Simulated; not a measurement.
# TaN2H6ClOF2: molecular dynamics (part 1 of 3)

System: TaN2H6ClOF2.
Method: RKS PBE/def2-SVP.

It belongs to a series of runs on one base structure; here: dynamics from the highest image of the converged band. Figures and captions count atoms from 1; the log counts them from 0 in places.

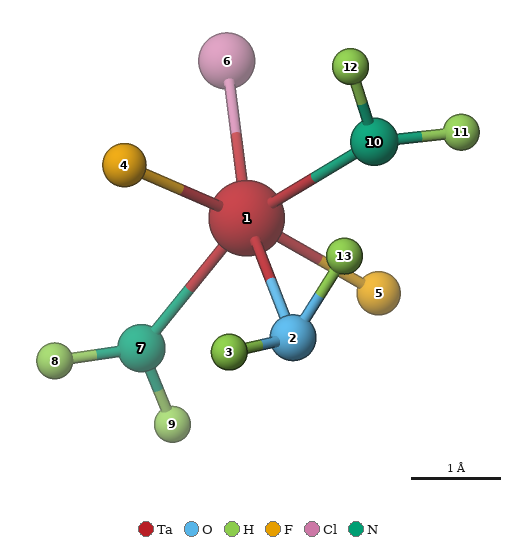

The starting structure (ball-and-stick view, seen at a tilt; atoms are numbered from 1 in the order of the input). Sticks mark near contacts. Bond lengths as drawn: Cl–Ta 2.34 Å, F–Ta 1.90 to 1.91 Å, H–N 1.03 Å, H–O 0.98 to 1.12 Å, N–Ta 2.00 to 2.18 Å and O–Ta 2.26 Å.

## Input file
```yaml
crystal:
  periodic: [false, false, false]
  atoms:
    - { symbol: Ta, position_ang: [-0.27529, 0.327914, -0.318233] }
    - { symbol: O, position_ang: [1.89567, -0.295351, -0.267834] }
    - { symbol: H, position_ang: [2.246625, -0.540751, 0.609173] }
    - { symbol: F, position_ang: [0.026671, 0.669234, 1.536444] }
    - { symbol: F, position_ang: [-0.139789, -0.114737, -2.15727] }
    - { symbol: Cl, position_ang: [-2.295045, 1.495491, -0.429229] }
    - { symbol: "N", position_ang: [-0.748786, -1.571351, 0.087009] }
    - { symbol: H, position_ang: [-0.798435, -1.972539, 1.031608] }
    - { symbol: H, position_ang: [-0.692613, -2.332178, -0.601181] }
    - { symbol: "N", position_ang: [1.126377, 1.940795, -0.742882] }
    - { symbol: H, position_ang: [1.183692, 2.308537, -1.701295] }
    - { symbol: H, position_ang: [1.168162, 2.737673, -0.094304] }
    - { symbol: H, position_ang: [1.994362, 0.800766, -0.452808] }
basis:
  gaussian: { orbitals: def2-SVP }
hamiltonian:
  xc: pbe
md:
  timestep: 0.5
  n_steps: 200
  ensemble: nve
  temperature: 100.0
  initial_velocities: maxwell_boltzmann
  seed: 5980
```

Launch command:
```bash
dft run input.yaml --threads 4 --pin off --max-ram 5120MiB --backend cpu --events-out ev --progress --plain --runs-dir out
```

## What the program printed
```
Engine: dft, x86_64-unknown-linux-gnu
Functional definition: PBE
  parameter kappa = 0.804
  parameter beta = 0.06672455060314922
  exchange = pbe_x(kappa = kappa, mu = beta*pi^2/3)
  correlation = pbe_c(beta = beta)
1630 factors; their error is unknown
mean field evaluation 1: about -24592.0284 eV, gradient 1.1e2 eV
mean field evaluation 2: about -24340.8902 eV, gradient 3.0e2 eV
mean field evaluation 4: about -24612.5376 eV, gradient 2.2e1 eV
mean field evaluation 8: about -24613.7802 eV, gradient 2.8e-1 eV
mean field evaluation 16: about -24613.7002 eV, gradient 1.7e-2 eV
mean field -24613.70020007 eV, -904.5367985875 hartree, gradient 2.9e-5 eV, S^2 0.000000; 0 other end points of the search recorded, 0 dependent functions left out
the calculation of the forces begins
reference -24613.70027083 eV, -904.5368011878 hartree; 38, 38 occupied and 112, 112 virtual orbitals, 1630 factors
md step     0: t =     0.00 fs  T =   100.0 K  F+E_penalty+E_count = -24613.70020007 eV  E_kin = 0.142186 eV  conserved = -24613.55801408 eV  (35 SCF iters)
these checks for a lower state are left out or cut short: starts, cluster_reference, orbital_swaps, neighbouring_geometries, increment
1630 factors; their error is unknown
mean field -24613.69857064 eV, -904.5367387068 hartree, gradient 2.4e-5 eV, S^2 0.000000; 0 other end points of the search recorded, 0 dependent functions left out
the calculation of the forces begins
reference -24613.69864138 eV, -904.5367413067 hartree; 38, 38 occupied and 112, 112 virtual orbitals, 1630 factors
md step     1: t =     0.50 fs  T =    98.9 K  F+E_penalty+E_count = -24613.69857064 eV  E_kin = 0.140590 eV  conserved = -24613.55798066 eV  (34 SCF iters)
[... from here on the SCF iterations and repeated set-up lines of each step are left out, up to the last step ...]
md step     2: t =     1.00 fs  T =    95.9 K  F+E_penalty+E_count = -24613.69423849 eV  E_kin = 0.136343 eV  conserved = -24613.55789567 eV  (33 SCF iters)
md step     3: t =     1.50 fs  T =    91.9 K  F+E_penalty+E_count = -24613.68852905 eV  E_kin = 0.130735 eV  conserved = -24613.55779391 eV  (33 SCF iters)
md step     4: t =     2.00 fs  T =    88.1 K  F+E_penalty+E_count = -24613.68303458 eV  E_kin = 0.125321 eV  conserved = -24613.55771400 eV  (34 SCF iters)
md step     5: t =     2.50 fs  T =    85.3 K  F+E_penalty+E_count = -24613.67900888 eV  E_kin = 0.121325 eV  conserved = -24613.55768396 eV  (33 SCF iters)
md step     6: t =     3.00 fs  T =    83.8 K  F+E_penalty+E_count = -24613.67692545 eV  E_kin = 0.119214 eV  conserved = -24613.55771165 eV  (33 SCF iters)
md step     7: t =     3.50 fs  T =    83.4 K  F+E_penalty+E_count = -24613.67635268 eV  E_kin = 0.118570 eV  conserved = -24613.55778257 eV  (33 SCF iters)
md step     8: t =     4.00 fs  T =    83.2 K  F+E_penalty+E_count = -24613.67618121 eV  E_kin = 0.118316 eV  conserved = -24613.55786556 eV  (33 SCF iters)
md step     9: t =     4.50 fs  T =    82.4 K  F+E_penalty+E_count = -24613.67511497 eV  E_kin = 0.117191 eV  conserved = -24613.55792413 eV  (34 SCF iters)
md step    10: t =     5.00 fs  T =    80.4 K  F+E_penalty+E_count = -24613.67224497 eV  E_kin = 0.114315 eV  conserved = -24613.55793003 eV  (34 SCF iters)
md step    11: t =     5.50 fs  T =    77.1 K  F+E_penalty+E_count = -24613.66748769 eV  E_kin = 0.109612 eV  conserved = -24613.55787572 eV  (33 SCF iters)
md step    12: t =     6.00 fs  T =    73.1 K  F+E_penalty+E_count = -24613.66169589 eV  E_kin = 0.103916 eV  conserved = -24613.55778012 eV  (33 SCF iters)
md step    13: t =     6.50 fs  T =    69.4 K  F+E_penalty+E_count = -24613.65635739 eV  E_kin = 0.098674 eV  conserved = -24613.55768345 eV  (33 SCF iters)
md step    14: t =     7.00 fs  T =    67.1 K  F+E_penalty+E_count = -24613.65296897 eV  E_kin = 0.095339 eV  conserved = -24613.55763010 eV  (33 SCF iters)
md step    15: t =     7.50 fs  T =    66.6 K  F+E_penalty+E_count = -24613.65235322 eV  E_kin = 0.094707 eV  conserved = -24613.55764649 eV  (33 SCF iters)
md step    16: t =     8.00 fs  T =    67.9 K  F+E_penalty+E_count = -24613.65425651 eV  E_kin = 0.096530 eV  conserved = -24613.55772606 eV  (33 SCF iters)
md step    17: t =     8.50 fs  T =    70.1 K  F+E_penalty+E_count = -24613.65744824 eV  E_kin = 0.099615 eV  conserved = -24613.55783313 eV  (33 SCF iters)
md step    18: t =     9.00 fs  T =    72.0 K  F+E_penalty+E_count = -24613.66027200 eV  E_kin = 0.102351 eV  conserved = -24613.55792068 eV  (33 SCF iters)
md step    19: t =     9.50 fs  T =    72.7 K  F+E_penalty+E_count = -24613.66136605 eV  E_kin = 0.103412 eV  conserved = -24613.55795435 eV  (33 SCF iters)
md step    20: t =    10.00 fs  T =    71.9 K  F+E_penalty+E_count = -24613.66020099 eV  E_kin = 0.102275 eV  conserved = -24613.55792593 eV  (33 SCF iters)
md step    21: t =    10.50 fs  T =    69.9 K  F+E_penalty+E_count = -24613.65721654 eV  E_kin = 0.099363 eV  conserved = -24613.55785358 eV  (36 SCF iters)
md step    22: t =    11.00 fs  T =    67.4 K  F+E_penalty+E_count = -24613.65354583 eV  E_kin = 0.095774 eV  conserved = -24613.55777138 eV  (33 SCF iters)
md step    23: t =    11.50 fs  T =    65.2 K  F+E_penalty+E_count = -24613.65048497 eV  E_kin = 0.092770 eV  conserved = -24613.55771452 eV  (33 SCF iters)
md step    24: t =    12.00 fs  T =    64.2 K  F+E_penalty+E_count = -24613.64894136 eV  E_kin = 0.091236 eV  conserved = -24613.55770568 eV  (33 SCF iters)
md step    25: t =    12.50 fs  T =    64.2 K  F+E_penalty+E_count = -24613.64907540 eV  E_kin = 0.091328 eV  conserved = -24613.55774715 eV  (34 SCF iters)
md step    26: t =    13.00 fs  T =    65.0 K  F+E_penalty+E_count = -24613.65026160 eV  E_kin = 0.092441 eV  conserved = -24613.55782079 eV  (34 SCF iters)
md step    27: t =    13.50 fs  T =    65.7 K  F+E_penalty+E_count = -24613.65137100 eV  E_kin = 0.093476 eV  conserved = -24613.55789532 eV  (34 SCF iters)
md step    28: t =    14.00 fs  T =    65.6 K  F+E_penalty+E_count = -24613.65126016 eV  E_kin = 0.093322 eV  conserved = -24613.55793848 eV  (33 SCF iters)
md step    29: t =    14.50 fs  T =    64.2 K  F+E_penalty+E_count = -24613.64927731 eV  E_kin = 0.091348 eV  conserved = -24613.55792930 eV  (33 SCF iters)
md step    30: t =    15.00 fs  T =    61.7 K  F+E_penalty+E_count = -24613.64558674 eV  E_kin = 0.087719 eV  conserved = -24613.55786761 eV  (34 SCF iters)
md step    31: t =    15.50 fs  T =    58.6 K  F+E_penalty+E_count = -24613.64116534 eV  E_kin = 0.083389 eV  conserved = -24613.55777636 eV  (33 SCF iters)
md step    32: t =    16.00 fs  T =    56.1 K  F+E_penalty+E_count = -24613.63744000 eV  E_kin = 0.079746 eV  conserved = -24613.55769428 eV  (33 SCF iters)
md step    33: t =    16.50 fs  T =    54.9 K  F+E_penalty+E_count = -24613.63568797 eV  E_kin = 0.078029 eV  conserved = -24613.55765860 eV  (33 SCF iters)
md step    34: t =    17.00 fs  T =    55.4 K  F+E_penalty+E_count = -24613.63646196 eV  E_kin = 0.078775 eV  conserved = -24613.55768685 eV  (33 SCF iters)
md step    35: t =    17.50 fs  T =    57.4 K  F+E_penalty+E_count = -24613.63932528 eV  E_kin = 0.081559 eV  conserved = -24613.55776615 eV  (33 SCF iters)
md step    36: t =    18.00 fs  T =    59.9 K  F+E_penalty+E_count = -24613.64305026 eV  E_kin = 0.085191 eV  conserved = -24613.55785940 eV  (33 SCF iters)
md step    37: t =    18.50 fs  T =    62.1 K  F+E_penalty+E_count = -24613.64618739 eV  E_kin = 0.088263 eV  conserved = -24613.55792441 eV  (33 SCF iters)
md step    38: t =    19.00 fs  T =    63.1 K  F+E_penalty+E_count = -24613.64771759 eV  E_kin = 0.089783 eV  conserved = -24613.55793414 eV  (33 SCF iters)
md step    39: t =    19.50 fs  T =    63.0 K  F+E_penalty+E_count = -24613.64747694 eV  E_kin = 0.089590 eV  conserved = -24613.55788730 eV  (33 SCF iters)
md step    40: t =    20.00 fs  T =    62.2 K  F+E_penalty+E_count = -24613.64618358 eV  E_kin = 0.088377 eV  conserved = -24613.55780642 eV  (33 SCF iters)
md step    41: t =    20.50 fs  T =    61.4 K  F+E_penalty+E_count = -24613.64509188 eV  E_kin = 0.087366 eV  conserved = -24613.55772633 eV  (33 SCF iters)
md step    42: t =    21.00 fs  T =    61.7 K  F+E_penalty+E_count = -24613.64544806 eV  E_kin = 0.087768 eV  conserved = -24613.55768030 eV  (33 SCF iters)
md step    43: t =    21.50 fs  T =    63.5 K  F+E_penalty+E_count = -24613.64797117 eV  E_kin = 0.090284 eV  conserved = -24613.55768692 eV  (36 SCF iters)
md step    44: t =    22.00 fs  T =    66.7 K  F+E_penalty+E_count = -24613.65255557 eV  E_kin = 0.094811 eV  conserved = -24613.55774494 eV  (33 SCF iters)
md step    45: t =    22.50 fs  T =    70.7 K  F+E_penalty+E_count = -24613.65828884 eV  E_kin = 0.100455 eV  conserved = -24613.55783433 eV  (33 SCF iters)
md step    46: t =    23.00 fs  T =    74.4 K  F+E_penalty+E_count = -24613.66376599 eV  E_kin = 0.105842 eV  conserved = -24613.55792395 eV  (33 SCF iters)
md step    47: t =    23.50 fs  T =    77.1 K  F+E_penalty+E_count = -24613.66757939 eV  E_kin = 0.109597 eV  conserved = -24613.55798247 eV  (33 SCF iters)
md step    48: t =    24.00 fs  T =    77.9 K  F+E_penalty+E_count = -24613.66881138 eV  E_kin = 0.110822 eV  conserved = -24613.55798910 eV  (33 SCF iters)
md step    49: t =    24.50 fs  T =    77.0 K  F+E_penalty+E_count = -24613.66735948 eV  E_kin = 0.109418 eV  conserved = -24613.55794130 eV  (33 SCF iters)
md step    50: t =    25.00 fs  T =    74.6 K  F+E_penalty+E_count = -24613.66397228 eV  E_kin = 0.106115 eV  conserved = -24613.55785695 eV  (33 SCF iters)
md step    51: t =    25.50 fs  T =    71.9 K  F+E_penalty+E_count = -24613.65996491 eV  E_kin = 0.102196 eV  conserved = -24613.55776922 eV  (33 SCF iters)
md step    52: t =    26.00 fs  T =    69.6 K  F+E_penalty+E_count = -24613.65670341 eV  E_kin = 0.098991 eV  conserved = -24613.55771286 eV  (33 SCF iters)
md step    53: t =    26.50 fs  T =    68.5 K  F+E_penalty+E_count = -24613.65506773 eV  E_kin = 0.097359 eV  conserved = -24613.55770835 eV  (33 SCF iters)
md step    54: t =    27.00 fs  T =    68.5 K  F+E_penalty+E_count = -24613.65513809 eV  E_kin = 0.097387 eV  conserved = -24613.55775136 eV  (33 SCF iters)
md step    55: t =    27.50 fs  T =    69.2 K  F+E_penalty+E_count = -24613.65625796 eV  E_kin = 0.098441 eV  conserved = -24613.55781659 eV  (33 SCF iters)
md step    56: t =    28.00 fs  T =    70.0 K  F+E_penalty+E_count = -24613.65742612 eV  E_kin = 0.099556 eV  conserved = -24613.55787048 eV  (33 SCF iters)
md step    57: t =    28.50 fs  T =    70.3 K  F+E_penalty+E_count = -24613.65781027 eV  E_kin = 0.099922 eV  conserved = -24613.55788856 eV  (34 SCF iters)
md step    58: t =    29.00 fs  T =    69.8 K  F+E_penalty+E_count = -24613.65712776 eV  E_kin = 0.099263 eV  conserved = -24613.55786499 eV  (33 SCF iters)
md step    59: t =    29.50 fs  T =    68.9 K  F+E_penalty+E_count = -24613.65574057 eV  E_kin = 0.097928 eV  conserved = -24613.55781265 eV  (33 SCF iters)
md step    60: t =    30.00 fs  T =    68.0 K  F+E_penalty+E_count = -24613.65445915 eV  E_kin = 0.096704 eV  conserved = -24613.55775564 eV  (34 SCF iters)
md step    61: t =    30.50 fs  T =    67.8 K  F+E_penalty+E_count = -24613.65416944 eV  E_kin = 0.096451 eV  conserved = -24613.55771828 eV  (33 SCF iters)
md step    62: t =    31.00 fs  T =    68.7 K  F+E_penalty+E_count = -24613.65545144 eV  E_kin = 0.097735 eV  conserved = -24613.55771604 eV  (33 SCF iters)
md step    63: t =    31.50 fs  T =    70.7 K  F+E_penalty+E_count = -24613.65833633 eV  E_kin = 0.100586 eV  conserved = -24613.55775026 eV  (33 SCF iters)
md step    64: t =    32.00 fs  T =    73.5 K  F+E_penalty+E_count = -24613.66228316 eV  E_kin = 0.104474 eV  conserved = -24613.55780936 eV  (33 SCF iters)
md step    65: t =    32.50 fs  T =    76.3 K  F+E_penalty+E_count = -24613.66636457 eV  E_kin = 0.108492 eV  conserved = -24613.55787305 eV  (37 SCF iters)
md step    66: t =    33.00 fs  T =    78.5 K  F+E_penalty+E_count = -24613.66958505 eV  E_kin = 0.111665 eV  conserved = -24613.55791981 eV  (33 SCF iters)
md step    67: t =    33.50 fs  T =    79.7 K  F+E_penalty+E_count = -24613.67121695 eV  E_kin = 0.113282 eV  conserved = -24613.55793484 eV  (33 SCF iters)
md step    68: t =    34.00 fs  T =    79.6 K  F+E_penalty+E_count = -24613.67103587 eV  E_kin = 0.113121 eV  conserved = -24613.55791456 eV  (33 SCF iters)
md step    69: t =    34.50 fs  T =    78.4 K  F+E_penalty+E_count = -24613.66936886 eV  E_kin = 0.111499 eV  conserved = -24613.55787030 eV  (33 SCF iters)
md step    70: t =    35.00 fs  T =    76.7 K  F+E_penalty+E_count = -24613.66691509 eV  E_kin = 0.109091 eV  conserved = -24613.55782454 eV  (33 SCF iters)
md step    71: t =    35.50 fs  T =    75.0 K  F+E_penalty+E_count = -24613.66439701 eV  E_kin = 0.106596 eV  conserved = -24613.55780077 eV  (33 SCF iters)
md step    72: t =    36.00 fs  T =    73.4 K  F+E_penalty+E_count = -24613.66219788 eV  E_kin = 0.104387 eV  conserved = -24613.55781111 eV  (33 SCF iters)
md step    73: t =    36.50 fs  T =    72.0 K  F+E_penalty+E_count = -24613.66017793 eV  E_kin = 0.102330 eV  conserved = -24613.55784819 eV  (33 SCF iters)
md step    74: t =    37.00 fs  T =    70.3 K  F+E_penalty+E_count = -24613.65778507 eV  E_kin = 0.099896 eV  conserved = -24613.55788895 eV  (33 SCF iters)
md step    75: t =    37.50 fs  T =    67.9 K  F+E_penalty+E_count = -24613.65440650 eV  E_kin = 0.096499 eV  conserved = -24613.55790745 eV  (33 SCF iters)
md step    76: t =    38.00 fs  T =    64.6 K  F+E_penalty+E_count = -24613.64976707 eV  E_kin = 0.091878 eV  conserved = -24613.55788866 eV  (34 SCF iters)
md step    77: t =    38.50 fs  T =    60.7 K  F+E_penalty+E_count = -24613.64416126 eV  E_kin = 0.086325 eV  conserved = -24613.55783581 eV  (33 SCF iters)
md step    78: t =    39.00 fs  T =    56.7 K  F+E_penalty+E_count = -24613.63840756 eV  E_kin = 0.080640 eV  conserved = -24613.55776777 eV  (33 SCF iters)
md step    79: t =    39.50 fs  T =    53.3 K  F+E_penalty+E_count = -24613.63356155 eV  E_kin = 0.075852 eV  conserved = -24613.55770957 eV  (33 SCF iters)
md step    80: t =    40.00 fs  T =    51.2 K  F+E_penalty+E_count = -24613.63052850 eV  E_kin = 0.072847 eV  conserved = -24613.55768190 eV  (33 SCF iters)
md step    81: t =    40.50 fs  T =    50.7 K  F+E_penalty+E_count = -24613.62973987 eV  E_kin = 0.072046 eV  conserved = -24613.55769362 eV  (33 SCF iters)
md step    82: t =    41.00 fs  T =    51.5 K  F+E_penalty+E_count = -24613.63101192 eV  E_kin = 0.073272 eV  conserved = -24613.55773988 eV  (33 SCF iters)
md step    83: t =    41.50 fs  T =    53.3 K  F+E_penalty+E_count = -24613.63362086 eV  E_kin = 0.075816 eV  conserved = -24613.55780447 eV  (32 SCF iters)
md step    84: t =    42.00 fs  T =    55.3 K  F+E_penalty+E_count = -24613.63655232 eV  E_kin = 0.078685 eV  conserved = -24613.55786685 eV  (33 SCF iters)
md step    85: t =    42.50 fs  T =    56.9 K  F+E_penalty+E_count = -24613.63882943 eV  E_kin = 0.080922 eV  conserved = -24613.55790760 eV  (33 SCF iters)
md step    86: t =    43.00 fs  T =    57.6 K  F+E_penalty+E_count = -24613.63981900 eV  E_kin = 0.081905 eV  conserved = -24613.55791404 eV  (33 SCF iters)
md step    87: t =    43.50 fs  T =    57.3 K  F+E_penalty+E_count = -24613.63942447 eV  E_kin = 0.081538 eV  conserved = -24613.55788613 eV  (33 SCF iters)
md step    88: t =    44.00 fs  T =    56.4 K  F+E_penalty+E_count = -24613.63809193 eV  E_kin = 0.080256 eV  conserved = -24613.55783573 eV  (37 SCF iters)
```

The PBE/def2-SVP dynamics run behind this (13 atoms in its input) took 2.8 min of wall time on 4 threads of AMD EPYC 9R45 (Zen 5), with a peak memory of 0.25 GiB. The host was shared, so the time is rough. The program was a development build.
